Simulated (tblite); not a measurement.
**Run report: C3H5Ga, energy and gradient calculation**

- system: C3H5Ga, SMILES [GaH2][C]1=CC1
- method: GFN1-xTB, R-SCC (tblite 0.8.0)

The geometry comes from this level: GFN2-xTB.

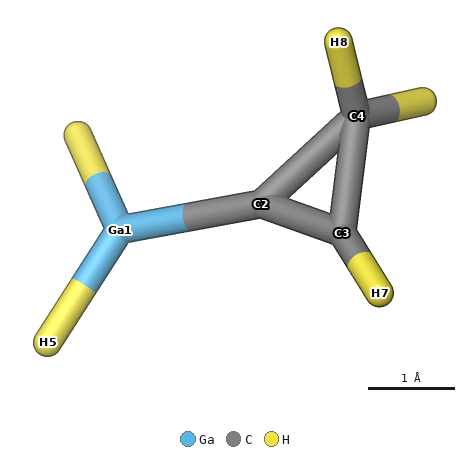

**Figure 1.** The structure (stick view, seen at a tilt; atoms are numbered from 1 in the order of the input). Sticks mark near contacts.

Input (script.py):
```python
"""GFN1-xTB energy and gradient with ASE"""
import json
import numpy as np
from ase.io import read
from tblite.ase import TBLite
from ase.units import kJ, mol as mol_
from ase.units import Debye

molecule = read("start.xyz")
start = molecule.get_positions()

molecule.calc = TBLite(method="GFN1-xTB", charge=0, max_iterations=100, mixer_damping=0.8)
print(f"Energy: {molecule.get_potential_energy() / (kJ / mol_):.6f} kJ/mol")
print(f"Dipole: {np.linalg.norm(molecule.get_dipole_moment()) / Debye:.4f} D")
print("Charges:", np.round(molecule.get_charges(), 4))
print("Forces (eV/angstrom):")
for a, F in zip(molecule, molecule.get_forces()):
    print(f"{a.symbol:<2} {F[0]:11.6f} {F[1]:11.6f} {F[2]:11.6f}")
json.dump(dict(energy=molecule.get_potential_energy(), forces=molecule.get_forces().tolist(), dipole=molecule.get_dipole_moment().tolist(), charges=molecule.get_charges().tolist(),
               symbols=molecule.get_chemical_symbols(), start=start.tolist(), final=molecule.positions.tolist()), open("results.json", "w"))
```

File start.xyz:
```
9

Ga    -0.833760     1.432240    -1.028120
C      0.146980    -0.027140    -0.139300
C      1.108210    -0.915570    -0.035200
C      0.162300    -0.920880     1.110700
H     -0.412400     1.972130    -2.442470
H     -2.071500     2.076020    -0.309620
H      1.982950    -1.385120    -0.419570
H     -0.559350    -1.725850     1.201180
H      0.476560    -0.505840     2.062410
```

Launch command:
```bash
python script.py
```

Log:
```
------------------------------------------------------------
  cycle        total energy    energy error   density error
------------------------------------------------------------
      1     -10.23872893754  -1.0392359E+01   5.8144412E-01
      2     -10.23892083629  -1.9189875E-04   1.4307469E-01
      3     -10.21299965021   2.5921186E-02   1.7176790E-01
      4     -10.24774564082  -3.4745991E-02   3.2930502E-02
      5     -10.24913676704  -1.3911262E-03   2.8770202E-03
      6     -10.24915999977  -2.3232739E-05   6.5803173E-04
      7     -10.24916056700  -5.6722315E-07   2.3086810E-04
      8     -10.24916064215  -7.5147861E-08   3.1557703E-05
      9     -10.24916064359  -1.4435777E-09   4.6405766E-06
------------------------------------------------------------

 total:                                   0.009 sec
Energy: -26909.167567 kJ/mol
Dipole: 0.5406 D
Charges: [ 0.3543 -0.1208 -0.0096 -0.0602 -0.1166 -0.1183  0.0437  0.0138  0.0138]
Forces (eV/angstrom):
Ga   -0.262374    0.374648   -0.211766
C    -0.080434   -0.022382    0.117467
C    -0.153621    0.035450    0.129796
C     0.101023    0.095324   -0.258203
H     0.002130   -0.157183    0.240752
H     0.215320   -0.147158   -0.069476
H     0.196974   -0.118551   -0.061579
H    -0.079595   -0.110152   -0.001197
H     0.060578    0.050004    0.114207
```

Results in brief:

- outcome: converged
- total energy: −10.249161 hartree
- largest force: 0.504 eV/Å
- dipole moment: 0.54 D
- hardware: 1 thread of Intel Xeon @ 2.50GHz (Skylake/Cascade Lake), 189 GiB of memory available, shared host
- wall time: 1.7 s
- peak memory: 0.091 GiB

Remarks:

Settings chosen away from the usual ones: mixer_damping.
